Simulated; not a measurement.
Geometry relaxation of C₃H₆S (part 1 of 2)

C₃H₆S, computed with UKS PBE/6-31G*.

It belongs to a series of runs on one base structure; here: end point B relaxed.

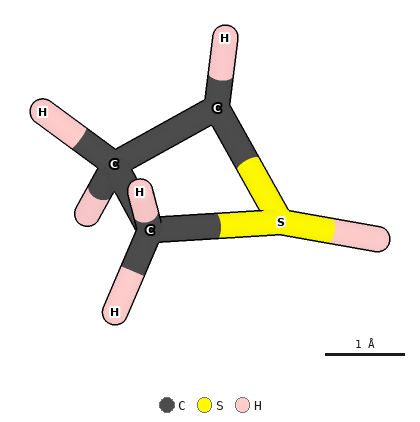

Fig. 1: The starting structure (stick view, seen at a tilt).

### The input
```yaml
crystal:
  periodic: [false, false, false]
  atoms:
    - { symbol: C, position_ang: [-0.5585, 0.3494, -0.1836] }
    - { symbol: C, position_ang: [-0.2414, -1.1068, -0.3169] }
    - { symbol: S, position_ang: [0.7752, -0.9414, 1.1558] }
    - { symbol: C, position_ang: [0.8167, 0.7539, 0.4739] }
    - { symbol: H, position_ang: [-0.786, 0.8931, -1.1671] }
    - { symbol: H, position_ang: [-1.4802, 0.5986, 0.4433] }
    - { symbol: H, position_ang: [0.3528, -1.3533, -1.2168] }
    - { symbol: H, position_ang: [0.73624, -2.08164, 1.93217] }
    - { symbol: H, position_ang: [0.6947, 1.5706, 1.2517] }
    - { symbol: H, position_ang: [1.5554, 0.9581, -0.2039] }
magnetization:
  spin_polarized: true
basis:
  gaussian: { orbitals: "6-31G*" }
hamiltonian:
  xc: pbe
relax:
  f_tol: 0.02
  max_steps: 50
```

Machine: 2 threads of Intel Xeon (Sapphire Rapids), 16 GiB of memory available, shared host.

Launch command:
```bash
dft run input.yaml --threads 2 --pin off --max-ram 3072MiB --backend cpu --events-out ev --progress --plain --runs-dir out
```

### Output
```
The last accepted step is kept in [file] (removed where the run ends without a failure and the disk answers)
Engine: dft, x86_64-unknown-linux-gnu
Functional definition: PBE
  parameter kappa = 0.804
  parameter beta = 0.06672455060314922
  exchange = pbe_x(kappa = kappa, mu = beta*pi^2/3)
  correlation = pbe_c(beta = beta)
975 factors; their error is unknown
mean field evaluation 1: about -14016.2793 eV, gradient 4.6e1 eV
mean field evaluation 2: about -13963.2361 eV, gradient 9.5e1 eV
mean field evaluation 4: about -14012.0375 eV, gradient 4.5e1 eV
mean field evaluation 8: about -14020.7720 eV, gradient 2.9e1 eV
mean field evaluation 16: about -14028.2662 eV, gradient 1.8e-5 eV
mean field evaluation 32: about -14012.6856 eV, gradient 4.4e1 eV
mean field -14028.63064814 eV, -515.5426673717 hartree, gradient 3.0e-5 eV, S^2 0.878502; 8 other end points of the search recorded, 0 dependent functions left out
the calculation of the forces begins
reference -14028.63067305 eV, -515.5426682872 hartree; 20, 20 occupied and 56, 56 virtual orbitals, 975 factors
relax step   1: F+E_penalty+E_count = -14028.63064814 eV  Δ(F+E_penalty+E_count) = +0.000e0 eV  max|allowed force component| = 4.996e0 eV/Å  Δτ_max = 0.0000 Å  (165 SCF iters, accepted)
these checks for a lower state are left out or cut short: starts, cluster_reference, orbital_swaps, neighbouring_geometries, increment
975 factors; their error is unknown
mean field evaluation 64: about -14029.1302 eV, gradient 7.4e0 eV
mean field -14029.75828096 eV, -515.5841071134 hartree, gradient 3.0e-5 eV, S^2 0.715556; 0 other end points of the search recorded, 0 dependent functions left out
[... from here on the field's lines of each further geometry are left out, up to the last ...]
relax step   2: F+E_penalty+E_count = -14029.75828096 eV  Δ(F+E_penalty+E_count) = -1.128e0 eV  max|allowed force component| = 2.240e0 eV/Å  Δτ_max = 0.1968 Å  (39 SCF iters, accepted)
relax step   3: F+E_penalty+E_count = -14030.33780249 eV  Δ(F+E_penalty+E_count) = -5.795e-1 eV  max|allowed force component| = 1.732e0 eV/Å  Δτ_max = 0.1949 Å  (56 SCF iters, accepted)
relax step   4: F+E_penalty+E_count = -14030.66790566 eV  Δ(F+E_penalty+E_count) = -3.301e-1 eV  max|allowed force component| = 9.290e-1 eV/Å  Δτ_max = 0.1998 Å  (46 SCF iters, accepted)
relax step   5: F+E_penalty+E_count = -14030.98627927 eV  Δ(F+E_penalty+E_count) = -3.184e-1 eV  max|allowed force component| = 1.352e0 eV/Å  Δτ_max = 0.2000 Å  (45 SCF iters, accepted)
relax step   6: F+E_penalty+E_count = -14031.14024005 eV  Δ(F+E_penalty+E_count) = -1.540e-1 eV  max|allowed force component| = 7.197e-1 eV/Å  Δτ_max = 0.1943 Å  (45 SCF iters, accepted)
relax step   7: F+E_penalty+E_count = -14031.27385720 eV  Δ(F+E_penalty+E_count) = -1.336e-1 eV  max|allowed force component| = 1.568e0 eV/Å  Δτ_max = 0.1933 Å  (102 SCF iters, accepted)
relax step   8: F+E_penalty+E_count = -14031.59575551 eV  Δ(F+E_penalty+E_count) = -3.219e-1 eV  max|allowed force component| = 1.507e0 eV/Å  Δτ_max = 0.1931 Å  (46 SCF iters, accepted)
relax step   9: F+E_penalty+E_count = -14032.02607076 eV  Δ(F+E_penalty+E_count) = -4.303e-1 eV  max|allowed force component| = 1.922e0 eV/Å  Δτ_max = 0.1926 Å  (36 SCF iters, accepted)
relax step  10: F+E_penalty+E_count = -14032.90877070 eV  Δ(F+E_penalty+E_count) = -8.827e-1 eV  max|allowed force component| = 2.025e0 eV/Å  Δτ_max = 0.1952 Å  (36 SCF iters, accepted)
relax step  11: F+E_penalty+E_count = -14033.36170746 eV  Δ(F+E_penalty+E_count) = -4.529e-1 eV  max|allowed force component| = 3.233e0 eV/Å  Δτ_max = 0.1948 Å  (36 SCF iters, accepted)
relax step  12: F+E_penalty+E_count = -14033.53451455 eV  Δ(F+E_penalty+E_count) = -1.728e-1 eV  max|allowed force component| = 1.520e0 eV/Å  Δτ_max = 0.1976 Å  (30 SCF iters, accepted)
relax step  13: F+E_penalty+E_count = -14033.60599692 eV  Δ(F+E_penalty+E_count) = -7.148e-2 eV  max|allowed force component| = 4.415e-1 eV/Å  Δτ_max = 0.1545 Å  (30 SCF iters, accepted)
relax step  14: F+E_penalty+E_count = -14033.62155325 eV  Δ(F+E_penalty+E_count) = -1.556e-2 eV  max|allowed force component| = 1.283e-1 eV/Å  Δτ_max = 0.0450 Å  (32 SCF iters, accepted)
relax step  15: F+E_penalty+E_count = -14033.62260220 eV  Δ(F+E_penalty+E_count) = -1.049e-3 eV  max|allowed force component| = 2.916e-2 eV/Å  Δτ_max = 0.0088 Å  (32 SCF iters, accepted)
relax step  16: F+E_penalty+E_count = -14033.62272175 eV  Δ(F+E_penalty+E_count) = -1.195e-4 eV  max|allowed force component| = 2.145e-2 eV/Å  Δτ_max = 0.0052 Å  (33 SCF iters, accepted)
the calculation of the forces begins
reference -14033.62276985 eV, -515.7261244607 hartree; 20, 20 occupied and 56, 56 virtual orbitals, 975 factors
relax step  17: F+E_penalty+E_count = -14033.62274546 eV  Δ(F+E_penalty+E_count) = -2.371e-5 eV  max|allowed force component| = 2.984e-3 eV/Å  Δτ_max = 0.0022 Å  (34 SCF iters, accepted)
975 factors; their error is unknown
mean field evaluation 224: about -14033.7066 eV, gradient 2.0e-1 eV
```

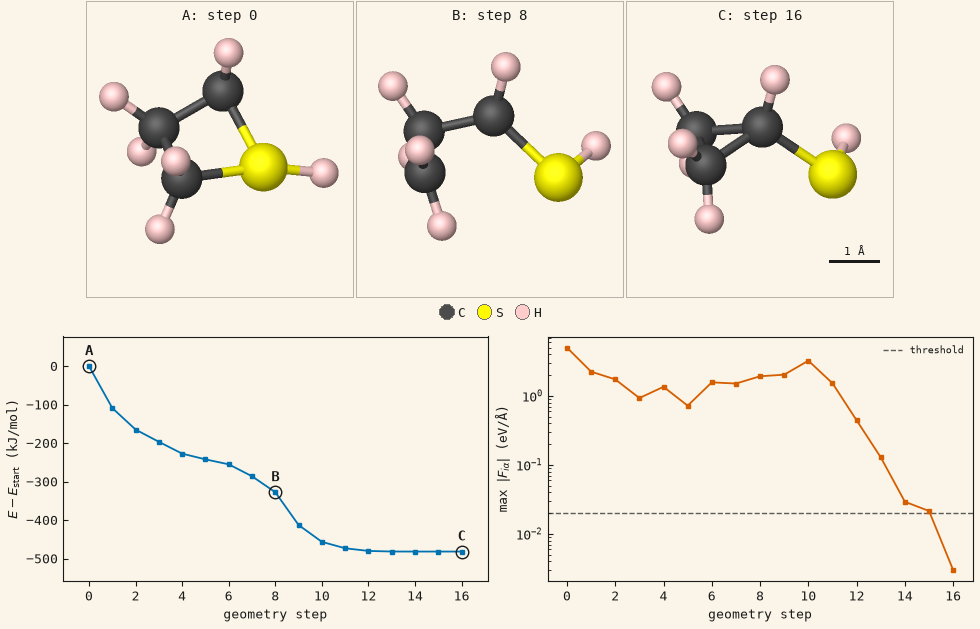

Fig. 2: Frames of the relaxation (ball-and-stick view, seen at a tilt) above the curves, on which the letters mark them (the first geometry is step 0 here and step 1 in the log).

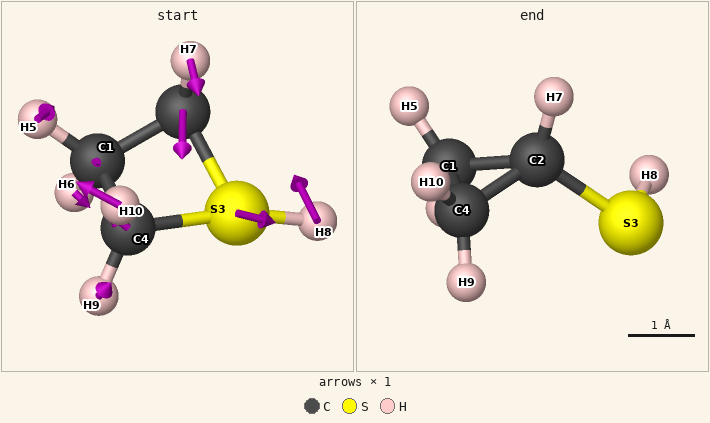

Fig. 3: Before (left) and after (right) the relaxation, at one scale (ball-and-stick view, seen at a tilt). The pink arrows give the displacements, at true length. The largest move after the best rigid fit is that of H8, 1.11 Å. By element the largest moves are H 1.11 Å, C 1.01 Å, S 0.68 Å. Among the contacts that change: S3–C4 1.828 → 2.838 Å, C2–C4 2.282 → 1.515 Å, C4–H10 1.023 → 1.094 Å, C1–C4 1.577 → 1.511 Å. New bonds form: C2–C4 (2.28 → 1.51 Å). Bonds break: S3–C4 (1.83 → 2.84 Å). Among the angles that change: C2–C1–C4 95.9° → 60.1°, C1–C2–S3 87.6° → 121.1°, C2–S3–H8 111.7° → 97.4°. After 16 geometry steps the energy has fallen by 481.7 kJ/mol. Largest force component: 5 eV/Å at the start, 0.003 eV/Å at the end. (Atoms are counted from 1 in the order of the input.)

```
mean field -14033.62274546 eV, -515.7261235644 hartree, gradient 1.1e-5 eV, S^2 0.000000; 1 other end points of the search recorded, 0 dependent functions left out
the calculation of the forces begins
reference -14033.62276985 eV, -515.7261244607 hartree; 20, 20 occupied and 56, 56 virtual orbitals, 975 factors
Total energy: -14033.62276985 eV, -515.7261244607 hartree
Atom 0 at    -0.646915     0.381406    -0.117390 Å, force     0.001610     0.001210    -0.002272 eV/Å
Atom 1 at     0.539599    -0.542727     0.057359 Å, force     0.000884    -0.000085     0.002984 eV/Å
Atom 2 at     0.789661    -1.460031     1.593931 Å, force    -0.001212     0.001671    -0.001830 eV/Å
Atom 3 at     0.730178     0.958930     0.111215 Å, force    -0.001966    -0.002282    -0.000351 eV/Å
Atom 4 at    -1.086182     0.449653    -1.118074 Å, force    -0.001671    -0.000185     0.000866 eV/Å
Atom 5 at    -1.365535     0.443551     0.704861 Å, force     0.001321    -0.000841     0.000091 eV/Å
Atom 6 at     0.916210    -1.050349    -0.837070 Å, force    -0.000466     0.000003    -0.000568 eV/Å
Atom 7 at    -0.199932    -2.379149     1.412503 Å, force    -0.000183    -0.001631     0.001151 eV/Å
Atom 8 at     0.933520     1.409643     1.087109 Å, force    -0.000118     0.000001     0.000837 eV/Å
Atom 9 at     1.254335     1.429634    -0.725873 Å, force     0.001802     0.002138    -0.000908 eV/Å
Dipole moment:    -0.196786     0.081442    -0.284603 e Å
```

### Trajectory as extended XYZ (Å, eV, eV/Å), 17 frames, from step=1 to step=17
```
10
Properties=species:S:1:pos:R:3:forces:R:3 step=1 energy=-14028.63065
C    -0.5585    0.3494   -0.1836   -1.0679   2.4652  -1.6618
C    -0.2414   -1.1068   -0.3169    0.4504   0.3461   0.3374
S     0.7752   -0.9414    1.1558    2.1544  -1.6920   1.3029
C     0.8167    0.7539    0.4739   -4.9965   2.7236   1.4451
H    -0.7860    0.8931   -1.1671    0.4452  -0.5713   0.6841
H    -1.4802    0.5986    0.4433    1.1174  -0.4610  -0.1546
H     0.3528   -1.3533   -1.2168   -0.3666  -0.5358   0.0322
H     0.7362   -2.0816    1.9322   -0.5458  -1.7784   0.5820
H     0.6947    1.5706    1.2517    0.4534  -0.7994  -0.5288
H     1.5554    0.9581   -0.2039    2.3559   0.3031  -2.0384
10
Properties=species:S:1:pos:R:3:forces:R:3 step=2 energy=-14029.75828
C    -0.5542    0.4047   -0.2429   -0.2274   0.9454   0.0884
C    -0.2198   -1.0691   -0.2320    0.8901   0.1828  -0.6605
S     0.9344   -0.9621    1.1601    1.5487  -1.7504   0.3820
C     0.7400    0.8214    0.4903   -2.2404   2.0282  -0.2940
H    -0.7456    0.8806   -1.2426    0.2678  -0.3311   0.4754
H    -1.4328    0.6311    0.4094    0.1619  -0.1514  -0.2954
H     0.2306   -1.5018   -1.1746   -0.6498  -0.0908   0.7364
H     0.7110   -2.1904    1.8816   -0.5593  -0.3929   0.1858
H     0.6617    1.5673    1.3126    0.0587  -0.2999  -0.3063
H     1.5395    1.0589   -0.1933    0.7496  -0.1399  -0.3119
10
Properties=species:S:1:pos:R:3:forces:R:3 step=3 energy=-14030.33780
C    -0.5600    0.4432   -0.2469    0.3908  -0.2250   0.6940
C    -0.1459   -1.0234   -0.1975    0.7953   0.2138  -0.6786
S     1.1161   -1.0229    1.1241   -0.4122  -1.7320   0.2475
C     0.6758    0.8958    0.4825   -0.0879   0.9971  -1.1485
H    -0.7218    0.8671   -1.2479    0.0889   0.0087  -0.0997
H    -1.4487    0.6208    0.3805   -0.2852  -0.0073  -0.1738
H     0.1373   -1.5837   -1.1484   -0.4207   0.3527   0.9450
H     0.6253   -2.2358    1.8696    0.3443   0.6537  -0.2604
H     0.6346    1.5914    1.3263   -0.1052  -0.1151   0.1912
H     1.5524    1.0880   -0.1739   -0.3081  -0.1468   0.2832
```

The PBE/6-31G* relaxation behind this (10 atoms in its input) took 42 s of wall time on 2 threads of Intel Xeon Platinum 8488C (Sapphire Rapids). The machine was shared, so the time is rough. The program was a development build.
